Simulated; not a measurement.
## Run report: GeH₃Cl, nudged elastic band

System: GeH₃Cl.
Method: RKS PBE0/def2-SVP.

It belongs to a series of runs on one base structure; here: band between the two ends. Figures and captions count atoms from 1; the log counts them from 0 in places.

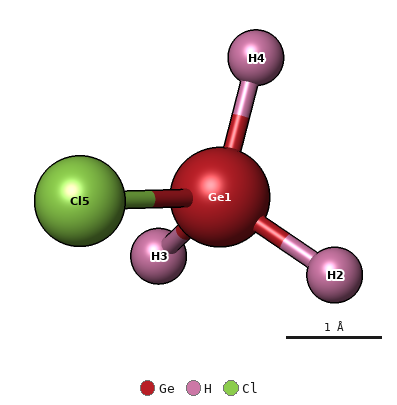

*The input geometry (ball-and-stick view, seen at a tilt; atoms are numbered from 1 in the order of the input). Sticks mark near contacts.*

Bond lengths as drawn: Cl–Ge 2.16 Å and Ge–H 1.53 Å.

Input file:
```yaml
crystal:
  periodic: [false, false, false]
  atoms:
    - { symbol: Ge, position_ang: [0.267153, 0.017884, 0.189025] }
    - { symbol: H, position_ang: [0.239415, -0.038269, 1.722175] }
    - { symbol: H, position_ang: [1.703477, -0.038335, -0.347896] }
    - { symbol: H, position_ang: [-0.481433, 1.248283, -0.340453] }
    - { symbol: Cl, position_ang: [-0.768309, -1.736263, -0.543252] }
basis:
  gaussian: { orbitals: def2-SVP }
hamiltonian:
  xc: pbe0
neb:
  order_check: false
  images: 7
  f_tol: 0.05
  max_iterations: 60
  final_atoms:
    - { symbol: Ge, position_ang: [0.15794206, 0.09609328, -0.93349571] }
    - { symbol: H, position_ang: [0.96520637, 0.15721033, 1.2796449] }
    - { symbol: H, position_ang: [1.56990551, -0.08798019, 0.86195612] }
    - { symbol: H, position_ang: [-0.72382094, 1.02290671, 0.03178065] }
    - { symbol: Cl, position_ang: [-1.00893, -1.73493014, -0.56028696] }
  initial_path:
    images:
      - { positions_ang: [[0.267153, 0.017884, 0.189025], [0.239415, -0.038269, 1.722175], [1.703477, -0.038335, -0.347896], [-0.481433, 1.248283, -0.340453], [-0.768309, -1.736263, -0.543252]] }
      - { positions_ang: [[0.20032008, 0.01329531, 0.1417376], [0.44859345, -0.027982, 1.63654763], [1.69246342, -0.02803095, -0.1221317], [-0.54413664, 1.25184692, -0.38478394], [-0.83693732, -1.75582928, -0.59177058]] }
      - { positions_ang: [[0.13348717, 0.00870662, 0.0944502], [0.65777189, -0.017695, 1.55092026], [1.68144985, -0.01772691, 0.1036326], [-0.60684027, 1.25541084, -0.42911489], [-0.90556564, -1.77539555, -0.64028917]] }
      - { positions_ang: [[0.06665425, 0.00411792, 0.0471628], [0.86695034, -0.007408, 1.46529289], [1.67043627, -0.00742286, 0.3293969], [-0.66954391, 1.25897476, -0.47344583], [-0.97419396, -1.79496183, -0.68880775]] }
      - { positions_ang: [[-0.00017867, -0.00047077, -0.0001246], [1.07612879, 0.002879, 1.37966551], [1.6594227, 0.00288119, 0.5551612], [-0.73224754, 1.26253868, -0.51777678], [-1.04282227, -1.8145281, -0.73732634]] }
      - { positions_ang: [[0.03935152, 0.02367024, -0.23346738], [1.04839818, 0.04146183, 1.35466036], [1.6370434, -0.01983416, 0.63185993], [-0.73014089, 1.20263069, -0.38038742], [-1.03434921, -1.79462861, -0.69306649]] }
      - { positions_ang: [[0.0788817, 0.04781126, -0.46681016], [1.02066758, 0.08004467, 1.32965521], [1.6146641, -0.0425495, 0.70855866], [-0.72803424, 1.1427227, -0.24299807], [-1.02587614, -1.77472912, -0.64880665]] }
      - { positions_ang: [[0.11841188, 0.07195227, -0.70015293], [0.99293697, 0.1186275, 1.30465006], [1.59228481, -0.06526485, 0.78525739], [-0.72592759, 1.0828147, -0.10560871], [-1.01740307, -1.75482963, -0.6045468]] }
      - { positions_ang: [[0.15794206, 0.09609328, -0.93349571], [0.96520637, 0.15721033, 1.2796449], [1.56990551, -0.08798019, 0.86195612], [-0.72382094, 1.02290671, 0.03178065], [-1.00893, -1.73493014, -0.56028696]] }
```

Run on 1 thread of Arm Neoverse V1, 24 GiB of memory available, shared host.

Run as:
```bash
dft run input.yaml --threads 1 --pin off --max-ram 2048MiB --backend cpu --events-out ev --progress --plain --runs-dir out
```

What the program printed:
```
Engine: dft, aarch64-unknown-linux-gnu
Functional definition: PBE0
  parameter a = 0.25
  parameter kappa = 0.804
  parameter beta = 0.06672455060314922
  exchange = (1 - a)*pbe_x(kappa = kappa, mu = beta*pi^2/3) + a*exact_x
  correlation = pbe_c(beta = beta)
681 factors; integrals over basis functions are off by at most 3.3e-4 eV
mean field evaluation 1: about -69067.8591 eV, gradient 1.6e1 eV
mean field evaluation 2: about -69067.8684 eV, gradient 1.6e1 eV
mean field evaluation 4: about -69068.2082 eV, gradient 2.0e-1 eV
mean field evaluation 8: about -69068.2144 eV, gradient 2.4e-3 eV
mean field -69068.21435360 eV, -2538.2100613776 hartree, gradient 2.0e-5 eV, S^2 0.000000; 0 other end points of the search recorded, 0 dependent functions left out
the calculation of the forces begins
reference -69068.21437433 eV, -2538.2100621396 hartree; 26, 26 occupied and 39, 39 virtual orbitals, 681 factors
683 factors; integrals over basis functions are off by at most 2.9e-4 eV
mean field evaluation 16: about -69066.7960 eV, gradient 1.7e0 eV
mean field -69066.81068509 eV, -2538.1584775115 hartree, gradient 5.9e-5 eV, S^2 0.000000; 0 other end points of the search recorded, 0 dependent functions left out
[... from here on the field's lines of each further geometry are left out, up to the last ...]
NEB iter   1: max|band force component| = 4.209e0 eV/Å  barrier→ = 4.1233 eV  barrier← = 2.7197 eV  Δτ_max = 0.1915 Å  (218 SCF iters)
NEB iter   2: max|band force component| = 2.719e0 eV/Å  barrier→ = 3.0947 eV  barrier← = 1.6910 eV  Δτ_max = 0.2000 Å  (187 SCF iters)
NEB iter   3: max|band force component| = 2.900e0 eV/Å  barrier→ = 2.5855 eV  barrier← = 1.1819 eV  Δτ_max = 0.2000 Å  (180 SCF iters)
NEB iter   4: max|band force component| = 3.783e0 eV/Å  barrier→ = 2.4053 eV  barrier← = 1.0016 eV  Δτ_max = 0.1970 Å  (177 SCF iters)
NEB iter   5: max|band force component| = 1.721e0 eV/Å  barrier→ = 2.4993 eV  barrier← = 1.0956 eV  Δτ_max = 0.1506 Å  (182 SCF iters)
NEB iter   6: max|band force component| = 7.739e-1 eV/Å  barrier→ = 2.4907 eV  barrier← = 1.0870 eV  Δτ_max = 0.0591 Å  (178 SCF iters)
NEB iter   7: max|band force component| = 7.320e-1 eV/Å  barrier→ = 2.4110 eV  barrier← = 1.0073 eV  Δτ_max = 0.0377 Å  (172 SCF iters)
NEB iter   8: max|band force component| = 8.611e-1 eV/Å  barrier→ = 2.4046 eV  barrier← = 1.0009 eV  CI = image 5  Δτ_max = 0.1060 Å  (171 SCF iters)
NEB iter   9: max|band force component| = 2.441e-1 eV/Å  barrier→ = 2.4758 eV  barrier← = 1.0721 eV  CI = image 5  Δτ_max = 0.0251 Å  (179 SCF iters)
NEB iter  10: max|band force component| = 5.590e-2 eV/Å  barrier→ = 2.4724 eV  barrier← = 1.0687 eV  CI = image 5  Δτ_max = 0.0071 Å  (168 SCF iters)
the calculation of the forces begins
reference -69066.77125793 eV, -2538.1570285898 hartree; 26, 26 occupied and 39, 39 virtual orbitals, 683 factors
682 factors; integrals over basis functions are off by at most 1.8e-3 eV
mean field -69065.74214256 eV, -2538.1192092975 hartree, gradient 1.7e-5 eV, S^2 0.000000; 1 other end points of the search recorded, 0 dependent functions left out
the calculation of the forces begins
reference -69065.74216275 eV, -2538.1192100397 hartree; 26, 26 occupied and 39, 39 virtual orbitals, 682 factors
NEB iter  11: max|band force component| = 2.399e-2 eV/Å  barrier→ = 2.4722 eV  barrier← = 1.0685 eV  CI = image 5  Δτ_max = 0.0000 Å  (327 SCF iters)
```

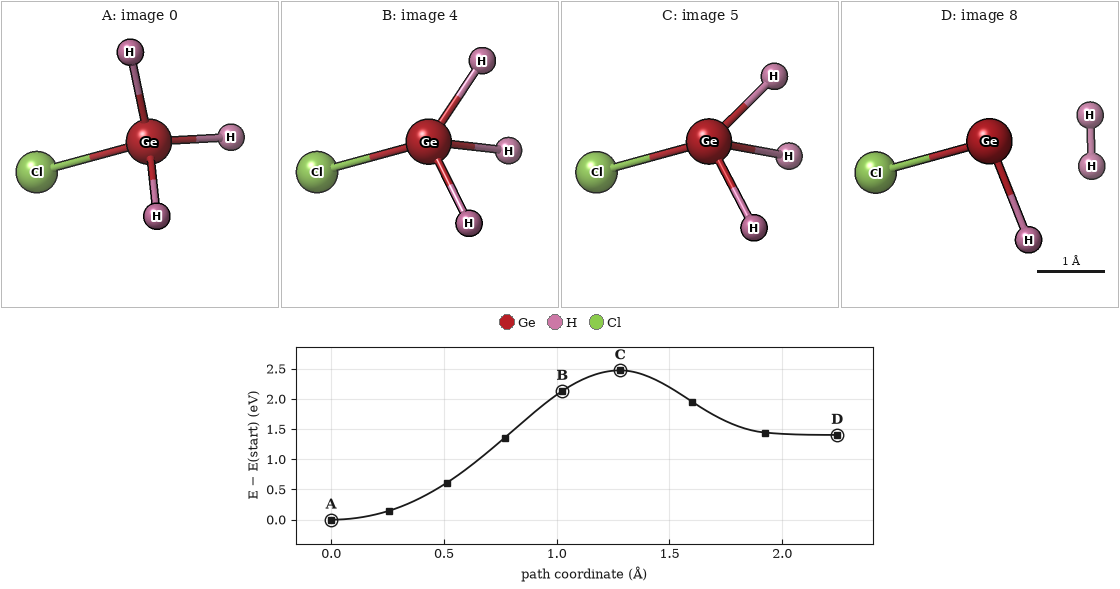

*Images of the last band (counted from 0; ball-and-stick, seen at a tilt) above the energy along the path; the line is a cubic interpolation that uses the forces.*

The highest image is number 5, 2.472 eV above the start and 1.069 eV above the end (the climbing image); the end lies 1.404 eV above the start. The path is 2.24 Å long. The band converged in 11 iterations.

```
Total energy: -69065.74216275 eV, -2538.1192100397 hartree
Atom 0 at     0.293781     0.039013    -0.468392 Å, force     0.001603    -0.023737    -0.001776 eV/Å
Atom 1 at     0.559081     0.088518     1.242712 Å, force     0.002151     0.008237    -0.004912 eV/Å
Atom 2 at     1.577756    -0.096773     0.401418 Å, force     0.000104    -0.005270     0.002451 eV/Å
Atom 3 at    -0.591843     1.216501    -0.032627 Å, force    -0.010689     0.013659     0.007919 eV/Å
Atom 4 at    -0.878472    -1.793960    -0.463513 Å, force     0.006831     0.007112    -0.003682 eV/Å
Dipole moment:     0.232681     0.330219     0.039128 e Å
this run last wrote the band of iteration 11 to [file]
```

The last band as extended XYZ (Å, eV, eV/Å):
```
5
Properties=species:S:1:pos:R:3:forces:R:3 image=0 energy=-69068.21435
Ge    0.2672    0.0179    0.1890   -0.0008  -0.0003  -0.0006
H     0.2394   -0.0383    1.7222   -0.0005  -0.0007   0.0015
H     1.7035   -0.0383   -0.3479    0.0012  -0.0007  -0.0010
H    -0.4814    1.2483   -0.3405   -0.0008   0.0001  -0.0006
Cl   -0.7683   -1.7363   -0.5433    0.0009   0.0015   0.0006
5
Properties=species:S:1:pos:R:3:forces:R:3 image=1 energy=-69068.06721
Ge    0.2554    0.0164    0.1004    0.0340  -0.0011   0.5302
H     0.3187    0.0007    1.6125   -0.3061  -0.1252   0.5879
H     1.7556   -0.0683   -0.1957   -0.0497   0.0647  -0.6805
H    -0.5597    1.2570   -0.2867    0.1899  -0.0498  -0.3603
Cl   -0.8096   -1.7525   -0.5509    0.1320   0.1114  -0.0774
5
Properties=species:S:1:pos:R:3:forces:R:3 image=2 energy=-69067.60362
Ge    0.2501    0.0157   -0.0138   -0.0395  -0.0539   1.3028
H     0.3732    0.0328    1.4866   -0.5926  -0.1975   1.0734
H     1.7678   -0.0871   -0.0352    0.2976   0.0486  -1.3618
H    -0.5939    1.2686   -0.2216    0.1592   0.0636  -0.7749
Cl   -0.8368   -1.7766   -0.5363    0.1753   0.1392  -0.2395
5
Properties=species:S:1:pos:R:3:forces:R:3 image=3 energy=-69066.85975
Ge    0.2580    0.0187   -0.1511   -0.1750  -0.1428   1.9848
H     0.4233    0.0602    1.3751   -0.8536  -0.1903   1.0193
H     1.7366   -0.0990    0.1242    0.8480  -0.0186  -1.6954
H    -0.6015    1.2639   -0.1569    0.0271   0.2809  -0.9600
Cl   -0.8561   -1.7905   -0.5117    0.1535   0.0708  -0.3486
5
Properties=species:S:1:pos:R:3:forces:R:3 image=4 energy=-69066.08222
Ge    0.2756    0.0253   -0.3084   -0.1411  -0.1383   1.5588
H     0.4837    0.0820    1.2954   -0.7856  -0.0824   0.5301
H     1.6690   -0.1038    0.2679    0.8738  -0.0708  -1.2270
H    -0.5955    1.2447   -0.0957   -0.0386   0.2881  -0.6150
Cl   -0.8725   -1.7949   -0.4796    0.0914   0.0035  -0.2469
5
Properties=species:S:1:pos:R:3:forces:R:3 image=5 energy=-69065.74214
Ge    0.2938    0.0390   -0.4684    0.0016  -0.0237  -0.0018
H     0.5591    0.0885    1.2427    0.0022   0.0082  -0.0049
H     1.5778   -0.0968    0.4014    0.0001  -0.0053   0.0025
H    -0.5918    1.2165   -0.0326   -0.0107   0.0137   0.0079
Cl   -0.8785   -1.7940   -0.4635    0.0068   0.0071  -0.0037
5
Properties=species:S:1:pos:R:3:forces:R:3 image=6 energy=-69066.26474
Ge    0.2898    0.0621   -0.6381   -0.0397   0.1581  -1.4442
H     0.7033    0.0726    1.1809    1.2397  -0.0974  -0.5359
H     1.4563   -0.0777    0.5756   -1.0208   0.1312   1.4523
H    -0.6043    1.1852    0.0128   -0.0735  -0.2462   0.3421
Cl   -0.8847   -1.7890   -0.4516   -0.1058   0.0543   0.1856
5
Properties=species:S:1:pos:R:3:forces:R:3 image=7 energy=-69066.77124
Ge    0.2350    0.1009   -0.8427   -0.0559   0.0353  -0.2762
H     0.8275    0.0893    1.1877    0.1614   0.0312   0.0089
H     1.4590   -0.0847    0.7421   -0.0098  -0.0103   0.2298
H    -0.6461    1.0958    0.0521   -0.0479  -0.1105   0.0285
Cl   -0.9151   -1.7481   -0.4596   -0.0478   0.0543   0.0090
5
Properties=species:S:1:pos:R:3:forces:R:3 image=8 energy=-69066.81069
Ge    0.1579    0.0961   -0.9335   -0.0083   0.0044   0.0110
H     0.9652    0.1572    1.2796    0.0195  -0.0019  -0.0174
H     1.5699   -0.0880    0.8620   -0.0143   0.0024   0.0171
H    -0.7238    1.0229    0.0318    0.0039   0.0041  -0.0053
Cl   -1.0089   -1.7349   -0.5603   -0.0007  -0.0090  -0.0054
```

Results in brief:

| quantity | value |
| --- | --- |
| outcome | converged |
| highest image above the start | 2.472 eV |
| highest image above the end | 1.069 eV |
| wall time | 2.4 min |
| peak memory | 0.12 GiB |

Notes:

Whether the highest image is a saddle point, and of what order, was not checked.
